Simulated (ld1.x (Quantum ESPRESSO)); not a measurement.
# A PAW potential for Ru, from input to tests

Aim: build the potential from the settings below, then test how well it stands in for the atom: other configurations, scattering, ghost states and the plane-wave cutoff that it needs.

The numbers are computed with ld1.x (Quantum ESPRESSO) 7.5 (PBE, scalar-relativistic, spin-unpolarised reference atom).

**1. Starting point**

The settings as typed:

```
element                 : ruthenium (Ru, Z = 44)
type                    : PAW
frozen core             : [Ar] 3d10
valence charge          : 16
reference configuration : 4s2 4p6 4d7 5s0 5p1
partial waves           : 4s (bound): rcut 1.45, rcutus 1.70 bohr; 5s (bound, empty): rcut 1.45, rcutus 1.70 bohr; 4p (bound): rcut 1.50, rcutus 1.85 bohr; 5p (bound): rcut 1.50, rcutus 1.85 bohr; 4d (bound): rcut 1.70, rcutus 2.20 bohr; 4d channel at -0.1 Ry: rcut 1.70, rcutus 2.20 bohr
local potential         : all-electron potential smoothed inside 1.40 bohr (lloc = -2)
core correction         : Bessel-smoothed model core inside 1.05 bohr
augmentation charge     : BESSEL, radius 1.60 bohr
```

**2. Generation**

Ru.in

```
 &input
   title='Ru', zed=44., rel=1, dft='PBE', iswitch=3,
   config='[Kr] 4d7 5s0 5p1',
   nld=3, rlderiv=2.40, eminld=-8.0, emaxld=5.0, deld=0.04
 /
 &inputp
   pseudotype=3, lpaw=.true., tm=.true., lloc=-2, rcloc=1.40,
   nlcc=.true., new_core_ps=.true., rcore=1.05,
   which_augfun='BESSEL', rmatch_augfun=1.60,
   file_pseudopw='Ru.UPF', file_wfcaegen='ae.wfc', file_wfcncgen='nc.wfc', file_beta='beta', file_chi='chi', file_wfcusgen='us.wfc'
 /
6
4S  1  0   2.00   0.00  1.45  1.70  0.0
5S  2  0   0.00   0.00  1.45  1.70  0.0
4P  2  1   6.00   0.00  1.50  1.85  0.0
5P  3  1   1.00   0.00  1.50  1.85  0.0
4D  3  2   7.00   0.00  1.70  2.20  0.0
4D  3  2   0.00  -0.10  1.70  2.20  0.0
 &test
   configts(1)='4s2 4p6 4d7 5s0 5p1'
 /
```

Command:

```console
$ ld1.x < Ru.in > Ru.out
```

Output in Ru.out (without the banner and most projector matrices):

```text
     Program LD1 v.7.5
     --------------------------- All-electron run ----------------------------

     Ru
     scalar relativistic calculation

     atomic number is 44.00
     dft =PBE   lsd =0 sic =0 latt =0  beta=0.20 tr2=1.0E-14
     Exchange-correlation= PBE
                           (   1   4   3   4   0   0   0)
     mesh =1233 r(mesh) = 101.06970 a.u. xmin = -7.00 dx = 0.01250
     1 Ry =  13.60569312 eV, c = 137.03599908

     n l     nl                  e(Ry)          e(Ha)          e(eV)
     1 0     1S 1( 2.00)     -1612.5019      -806.2510    -21939.2066
     2 0     2S 1( 2.00)      -231.9401      -115.9700     -3155.7056
     2 1     2P 1( 6.00)      -207.7363      -103.8682     -2826.3966
     3 0     3S 1( 2.00)       -40.9395       -20.4698      -557.0104
     3 1     3P 1( 6.00)       -32.9853       -16.4927      -448.7884
     4 0     4S 1( 2.00)        -5.7321        -2.8660       -77.9887
     4 1     4P 1( 6.00)        -3.5316        -1.7658       -48.0496
     3 2     3D 1(10.00)       -20.1883       -10.0942      -274.6763
     4 2     4D 1( 7.00)        -0.4972        -0.2486        -6.7651
     5 0     5S 1( 0.00)        -0.3910        -0.1955        -5.3201
     5 1     5P 1( 1.00)        -0.1265        -0.0632        -1.7207

     final scf error:  1.9E-15 reached in  32 iterations

     Etot =   -9061.256214 Ry,   -4530.628107 Ha, -123284.671360 eV

     Ekin =    9370.247640 Ry,    4685.123820 Ha,  127488.713882 eV
     Encl =  -21853.865054 Ry,  -10926.932527 Ha, -297336.981471 eV
     Eh   =    3689.012367 Ry,    1844.506184 Ha,   50191.570194 eV
     Exc  =    -266.651168 Ry,    -133.325584 Ha,   -3627.973966 eV

     normalization and overlap integrals

     s(1S/1S) =  1.000000  <r> =   0.0334  <r2> =    0.0015  r(max) =   0.0216
     s(2S/2S) =  1.000000  <r> =   0.1457  <r2> =    0.0250  r(max) =   0.1229
     s(2P/2P) =  1.000000  <r> =   0.1270  <r2> =    0.0197  r(max) =   0.0981
     s(3S/3S) =  1.000000  <r> =   0.4027  <r2> =    0.1856  r(max) =   0.3600
     s(3P/3P) =  1.000000  <r> =   0.4030  <r2> =    0.1888  r(max) =   0.3555
     s(4S/4S) =  1.000000  <r> =   1.0192  <r2> =    1.1779  r(max) =   0.9193
     s(4P/4P) =  1.000000  <r> =   1.1287  <r2> =    1.4618  r(max) =   0.9785
     s(3D/3D) =  1.000000  <r> =   0.3841  <r2> =    0.1767  r(max) =   0.3022
     s(4D/4D) =  1.000000  <r> =   1.6718  <r2> =    3.4769  r(max) =   1.2102
     s(5S/5S) =  1.000000  <r> =   3.2891  <r2> =   12.4996  r(max) =   2.6934
     s(5P/5P) =  1.000000  <r> =   4.9149  <r2> =   28.6450  r(max) =   3.7747

     ------------------------ End of All-electron run ------------------------

     --------------------- Generating PAW atomic setup --------------------

      Generating local potential from pseudized AE potential:
      Matching radius rcloc =   1.4000
      Enforcing V''(0)=0 (lloc=-2)

      Local pseudo, rcloc= 1.406 Estimated cut-off energy=    16.16 Ry

      Computing core charge for nlcc:

       r > 1.05 : true rho core
      Core charge pseudized with two Bessel functions
      Integrated core pseudo-charge :   2.56
      Wfc-us  4S rcutus= 1.717  Estimated cut-off energy=    18.84 Ry
      Wfc-us  5S rcutus= 1.717  Estimated cut-off energy=    38.24 Ry
      Wfc-us  4P rcutus= 1.851  Estimated cut-off energy=    25.00 Ry
      Wfc-us  5P rcutus= 1.851  Estimated cut-off energy=    46.46 Ry
      Wfc-us  4D rcutus= 2.205  Estimated cut-off energy=    24.04 Ry
      Wfc-us  4D rcutus= 2.205  Estimated cut-off energy=    27.43 Ry

     Required augmentation: BESSEL   radius:    1.600000
     Suggested rho cutoff for augmentation:  38.14 Ry

     Estimated PAW energy = -430.742138 Ryd

     The PAW screened D coefficients
     4.28764     2.69976     0.00000     0.00000     0.00000     0.00000
     2.69976     1.09590     0.00000     0.00000     0.00000     0.00000
     0.00000     0.00000    -0.99634     0.36021     0.00000     0.00000
     0.00000     0.00000     0.36021    -0.00555     0.00000     0.00000
     0.00000     0.00000     0.00000     0.00000    -0.47955    -0.25958
     0.00000     0.00000     0.00000     0.00000    -0.25958    -0.13730

     The PAW descreened D coefficients (US)
     1.67431     0.30382     0.00000     0.00000     0.00000     0.00000
     0.30382    -0.31817     0.00000     0.00000     0.00000     0.00000
     0.00000     0.00000     1.44666    -0.54775     0.00000     0.00000
     0.00000     0.00000    -0.54775    -0.67339     0.00000     0.00000
     0.00000     0.00000     0.00000     0.00000     2.96153     1.86186
     0.00000     0.00000     0.00000     0.00000     1.86186     1.17052

     ------------------- End of pseudopotential generation -------------------

     [... the all-electron block is printed once more ...]


     Computing logarithmic derivative in   2.39188
     Computing logarithmic derivative in   2.39188
     Computing the partial wave expansion
     R is outside the sphere for l=    0 j= 0.00
     R is outside the sphere for l=    0 j= 0.00
     R is outside the sphere for l=    1 j= 0.00
     R is outside the sphere for l=    1 j= 0.00
     R is outside the sphere for l=    2 j= 0.00
     R is outside the sphere for l=    2 j= 0.00

     ---------------------- Testing the pseudopotential ----------------------

     Ru
     scalar relativistic calculation

     atomic number is 44.00   valence charge is 16.00
     dft = SLA  PW   PBX  PBC   lsd =0 sic =0 latt =0  beta=0.20 tr2=1.0E-14
     mesh =1233 r(mesh) = 101.06970 xmin = -7.00 dx = 0.01250

     n l     nl             e AE (Ry)        e PS (Ry)    De AE-PS (Ry)
     1 0     4S   1( 2.00)       -5.73207       -5.73205       -0.00001
     2 1     4P   1( 6.00)       -3.53158       -3.53157       -0.00001
     3 2     4D   1( 7.00)       -0.49723       -0.49722       -0.00000
     2 0     5S   1( 0.00)       -0.39102       -0.39102       -0.00000
     3 1     5P   1( 1.00)       -0.12647       -0.12647       -0.00000

     eps = 4.5E-15  iter =  7

     Etot =   -9061.256214 Ry,   -4530.628107 Ha, -123284.671360 eV
     Etotps =  -430.742130 Ry,    -215.371065 Ha,   -5860.545231 eV

     Ekin =     260.508473 Ry,     130.254236 Ha,    3544.398339 eV
     Encl =    -584.046506 Ry,    -292.023253 Ha,   -7946.357528 eV
     Ehrt =     159.447086 Ry,      79.723543 Ha,    2169.388125 eV
     Ecxc =    -266.651183 Ry,    -133.325591 Ha,   -3627.974166 eV
     (Ecc =      -4.500239 Ry,      -2.250120 Ha,     -61.228871 eV)

     ---------------------- End of pseudopotential test ----------------------
```

Wall time 4 s (1 thread of AMD EPYC 9R14, shared host). (Generation and the later configuration tests together.)

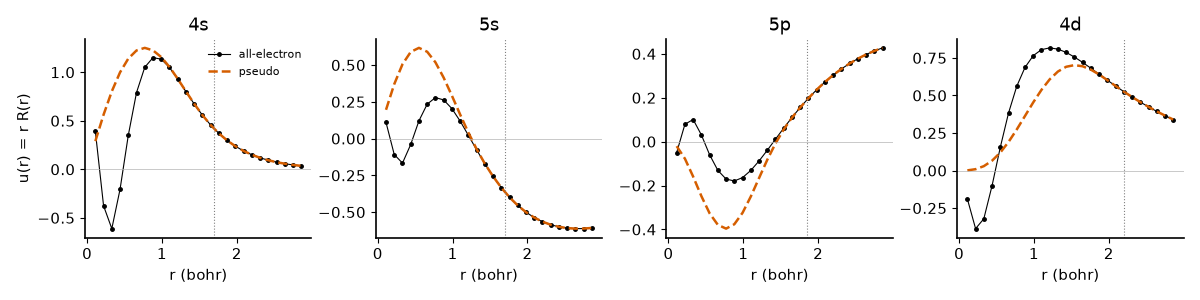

Bound waves of the atom and their pseudo partners (4s, 5s, 5p, 4d), with the matching radii dotted. The curves join 26 sampled radii, too few to resolve the innermost nodes.

**3. Transferability test**

Ru.test.in

```
 &input
   title='Ru', zed=44., rel=1, dft='PBE', iswitch=2,
   config='[Kr] 4d7 5s0 5p1'
 /
 &test
   file_pseudo='Ru.UPF', nconf=8,
   configts(1)='4s2 4p6 4d7 5s0 5p1',
   configts(2)='4s2 4p6 4d7 5s1 5p0',
   configts(3)='4s2 4p6 4d7 5s0 5p0',
   configts(4)='4s2 4p6 4d6 5s0 5p0',
   configts(5)='4s2 4p6 4d7 5s0.5 5p0',
   configts(6)='4s2 4p6 4d6 5s1 5p1',
   configts(7)='4s2 4p6 4d4 5s0 5p0',
   configts(8)='4s2 4p6 4d8 5s0 5p0'
 /
```

Command:

```console
$ ld1.x < Ru.test.in > Ru.test.out
```

Ru.test.out, the pseudopotential blocks, each with the warnings that came before it:

```text
     ---------------------- Testing the pseudopotential ----------------------

     Ru
     scalar relativistic calculation

     atomic number is 44.00   valence charge is 16.00
     dft =SLA  PW   PBX  PBC   lsd =0 sic =0 latt =0  beta=0.20 tr2=1.0E-14
     mesh =1233 r(mesh) = 101.06970 xmin = -7.00 dx = 0.01250

     n l     nl             e AE (Ry)        e PS (Ry)    De AE-PS (Ry)
     1 0     4S   1( 2.00)       -5.73207       -5.73205       -0.00001
     2 1     4P   1( 6.00)       -3.53158       -3.53157       -0.00001
     3 2     4D   1( 7.00)       -0.49723       -0.49722       -0.00000
     2 0     5S   1( 0.00)       -0.39102       -0.39102       -0.00000
     3 1     5P   1( 1.00)       -0.12647       -0.12647       -0.00000

     eps = 4.0E-15  iter =  7

     Etot =   -9061.256214 Ry,   -4530.628107 Ha, -123284.671360 eV
     Etotps =  -430.742130 Ry,    -215.371065 Ha,   -5860.545232 eV

     Ekin =     260.508473 Ry,     130.254236 Ha,    3544.398334 eV
     Encl =    -584.046506 Ry,    -292.023253 Ha,   -7946.357524 eV
     Ehrt =     159.447086 Ry,      79.723543 Ha,    2169.388125 eV
     Ecxc =    -266.651183 Ry,    -133.325591 Ha,   -3627.974166 eV
     (Ecc =      -4.500239 Ry,      -2.250120 Ha,     -61.228871 eV)

     ---------------------- End of pseudopotential test ----------------------

     ---------------------- Testing the pseudopotential ----------------------

     Ru
     [...]
     n l     nl             e AE (Ry)        e PS (Ry)    De AE-PS (Ry)
     1 0     4S   1( 2.00)       -5.61314       -5.61397        0.00083
     2 1     4P   1( 6.00)       -3.41149       -3.40852       -0.00297
     3 2     4D   1( 7.00)       -0.38235       -0.38136       -0.00099
     2 0     5S   1( 1.00)       -0.31159       -0.31275        0.00116
     3 1     5P   1( 0.00)       -0.06706       -0.06700       -0.00006

     eps = 2.7E-17  iter = 18

     Etot =   -9061.510603 Ry,   -4530.755302 Ha, -123288.132501 eV
     Etotps =  -430.997265 Ry,    -215.498633 Ha,   -5864.016527 eV
     dEtot_ae =      -0.254389 Ry
     dEtot_ps =      -0.255135 Ry,   Delta E=       0.000746 Ry

     [...]
     ---------------------- End of pseudopotential test ----------------------

     ---------------------- Testing the pseudopotential ----------------------

     Ru
     [...]
     n l     nl             e AE (Ry)        e PS (Ry)    De AE-PS (Ry)
     1 0     4S   1( 2.00)       -6.15718       -6.15705       -0.00013
     2 1     4P   1( 6.00)       -3.95809       -3.95837        0.00028
     3 2     4D   1( 7.00)       -0.92189       -0.92195        0.00005
     2 0     5S   1( 0.00)       -0.77142       -0.77122       -0.00019
     3 1     5P   1( 0.00)       -0.44984       -0.44994        0.00010

     eps = 5.4E-15  iter = 16

     Etot =   -9060.974636 Ry,   -4530.487318 Ha, -123280.840289 eV
     Etotps =  -430.460501 Ry,    -215.230250 Ha,   -5856.713474 eV
     dEtot_ae =       0.281579 Ry
     dEtot_ps =       0.281629 Ry,   Delta E=      -0.000050 Ry

     [...]
     ---------------------- End of pseudopotential test ----------------------

     ---------------------- Testing the pseudopotential ----------------------

     Ru
     [...]
     n l     nl             e AE (Ry)        e PS (Ry)    De AE-PS (Ry)
     1 0     4S   1( 2.00)       -7.09306       -7.09350        0.00044
     2 1     4P   1( 6.00)       -4.88131       -4.88066       -0.00064
     3 2     4D   1( 6.00)       -1.77401       -1.77389       -0.00012
     2 0     5S   1( 0.00)       -1.40128       -1.40207        0.00079
     3 1     5P   1( 0.00)       -0.98924       -0.99730        0.00807  !

     eps = 8.3E-15  iter = 16

     Etot =   -9059.637961 Ry,   -4529.818980 Ha, -123262.653900 eV
     Etotps =  -429.123839 Ry,    -214.561919 Ha,   -5838.527262 eV
     dEtot_ae =       1.618253 Ry
     dEtot_ps =       1.618291 Ry,   Delta E=      -0.000037 Ry

     [...]
     ---------------------- End of pseudopotential test ----------------------

     ---------------------- Testing the pseudopotential ----------------------

     Ru
     [...]
     n l     nl             e AE (Ry)        e PS (Ry)    De AE-PS (Ry)
     1 0     4S   1( 2.00)       -5.87273       -5.87328        0.00054
     2 1     4P   1( 6.00)       -3.67244       -3.67110       -0.00135
     3 2     4D   1( 7.00)       -0.64088       -0.64054       -0.00035
     2 0     5S   1( 0.50)       -0.53337       -0.53414        0.00077
     3 1     5P   1( 0.00)       -0.24815       -0.24816        0.00001

     eps = 1.4E-15  iter = 17

     Etot =   -9061.300168 Ry,   -4530.650084 Ha, -123285.269375 eV
     Etotps =  -430.786271 Ry,    -215.393136 Ha,   -5861.145808 eV
     dEtot_ae =      -0.043953 Ry
     dEtot_ps =      -0.044141 Ry,   Delta E=       0.000188 Ry

     [...]
     ---------------------- End of pseudopotential test ----------------------

     ---------------------- Testing the pseudopotential ----------------------

     Ru
     [...]
     n l     nl             e AE (Ry)        e PS (Ry)    De AE-PS (Ry)
     1 0     4S   1( 2.00)       -5.97341       -5.97205       -0.00137
     2 1     4P   1( 6.00)       -3.76083       -3.75341       -0.00742  !
     3 2     4D   1( 6.00)       -0.67286       -0.66923       -0.00363
     2 0     5S   1( 1.00)       -0.45387       -0.45573        0.00185
     3 1     5P   1( 1.00)       -0.15422       -0.15389       -0.00033

     eps = 7.0E-15  iter = 23

     Etot =   -9061.095102 Ry,   -4530.547551 Ha, -123282.479317 eV
     Etotps =  -430.583512 Ry,    -215.291756 Ha,   -5858.387134 eV
     dEtot_ae =       0.161112 Ry
     dEtot_ps =       0.158617 Ry,   Delta E=       0.002495 Ry

     [...]
     ---------------------- End of pseudopotential test ----------------------

     Warning: n=3, l=1 expected 1 nodes, found 2
     ---------------------- Testing the pseudopotential ----------------------

     Ru
     [...]
     n l     nl             e AE (Ry)        e PS (Ry)    De AE-PS (Ry)
     1 0     4S   1( 2.00)       -9.34080       -9.34782        0.00702  !
     2 1     4P   1( 6.00)       -7.08572       -7.08731        0.00159
     3 2     4D   1( 4.00)       -3.81315       -3.81517        0.00203
     2 0     5S   1( 0.00)       -2.89250       -2.90140        0.00890  !
     3 1     5P   1( 0.00)       -2.32348       -2.55931        0.23583  !

     eps = 7.0E-15  iter = 18

     Etot =   -9054.115645 Ry,   -4527.057823 Ha, -123187.518967 eV
     Etotps =  -423.600163 Ry,    -211.800082 Ha,   -5763.373826 eV
     dEtot_ae =       7.140569 Ry
     dEtot_ps =       7.141967 Ry,   Delta E=      -0.001397 Ry

     [...]
     ---------------------- End of pseudopotential test ----------------------

     ---------------------- Testing the pseudopotential ----------------------

     Ru
     [...]
     n l     nl             e AE (Ry)        e PS (Ry)    De AE-PS (Ry)
     1 0     4S   1( 2.00)       -5.40904       -5.40879       -0.00026
     2 1     4P   1( 6.00)       -3.21552       -3.21641        0.00089
     3 2     4D   1( 8.00)       -0.23162       -0.23169        0.00007
     2 0     5S   1( 0.00)       -0.24960       -0.24917       -0.00043
     3 1     5P   1( 0.00)       -0.03818       -0.03833        0.00016

     eps = 7.5E-15  iter = 16

     Etot =   -9061.535057 Ry,   -4530.767529 Ha, -123288.465213 eV
     Etotps =  -431.020976 Ry,    -215.510488 Ha,   -5864.339135 eV
     dEtot_ae =      -0.278843 Ry
     dEtot_ps =      -0.278847 Ry,   Delta E=       0.000004 Ry

     [...]
     ---------------------- End of pseudopotential test ----------------------
```

Excitation and ionisation energies from 4s2 4p6 4d7 5s0 5p1, with the error of the potential. A star marks tests that logged a warning.

```csv
valence configuration,charge,ΔE all-electron (eV),error AE − PS (meV)
4s2 4p6 4d7 5s1 5p0,0,-3.461,+10
4s2 4p6 4d7 5s0 5p0,+1,3.831,-0.7
4s2 4p6 4d6 5s0 5p0,+2,22.017,-0.5
4s2 4p6 4d7 5s0.5 5p0,+0.5,-0.598,+2.6
4s2 4p6 4d6 5s1 5p1,0,2.192,+34
4s2 4p6 4d4 5s0 5p0 *,+4,97.152,-19
4s2 4p6 4d8 5s0 5p0,0,-3.794,+0.1
```

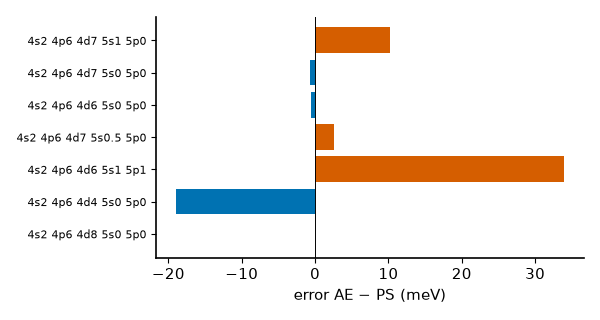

Error of the potential in each test configuration.

**4. Does it scatter like the atom?**

Taken from the files of the generation run. The phase is arctan(r·u′/u) with u = r·R, unwrapped, with energies in Ry. A pole is an energy at which the radial function vanishes at the test radius. The pseudo phase is shifted by a multiple of π to meet the all-electron one at the reference energy. Levels narrower than the energy grid can be missing from the poles. Left out: p, where the overlap operator is not positive , so their phases aren't trusted. The last column is the largest difference on the grid between −1 and +1 Ry.

| channel | radius (bohr) | reference (Ry) | poles AE | poles PS | window around the reference with phases within 0.05 rad (Ry) | largest difference near zero (rad) |
| --- | --- | --- | --- | --- | --- | --- |
| s | 2.39 | -0.39 | -5.68, 3.30 | -5.68, 3.22 | the whole range | 0.001 |
| d | 2.39 | -0.50 | 0.06 | 0.06 | the whole range | 0.000 |

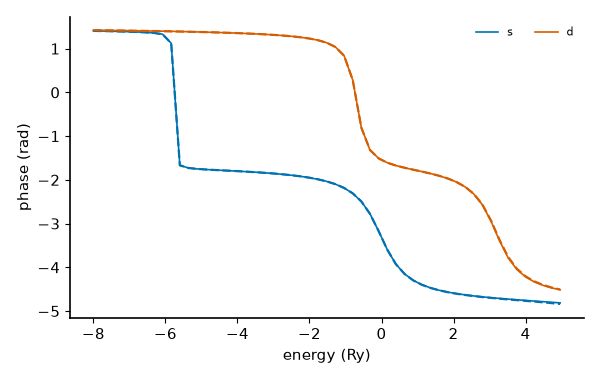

All-electron (solid) and pseudo (dashed) phases against energy.

**5. Plane-wave convergence, by spherical Bessel functions**

This step uses the generator's waves and projectors in a separate script. Basis: spherical Bessel functions vanishing at 20 bohr, q² up to the cutoff; potential fixed at the reference.

No cutoffs are read. The overlap operator is not positive in p (lowest eigenvalue -1.803), so the test is not defined there. The ghost test is not conclusive.

**6. Summary of results**

```
                                                quantity                             value
                                                 cutoffs                    not determined
                                            bound ghosts                    not determined
                            largest test error (AE − PS)  +34 meV, for 4s2 4p6 4d6 5s1 5p1
largest phase difference near zero energy, channels read                         0.001 rad
         lowest eigenvalue of the overlap (Bessel basis)                        -1.803 (p)
```

What this shows: The overlap operator is not positive definite in p, so a plane-wave run would break down once the basis is large enough. By total energies transferability is fair: the largest error is 34 meV on 2.2 eV, for 4s2 4p6 4d6 5s1 5p1. No cutoffs are read. Ghosts could not be judged. Near zero energy the phases of the channels with partial waves that could be evaluated agree within 0.001 rad.
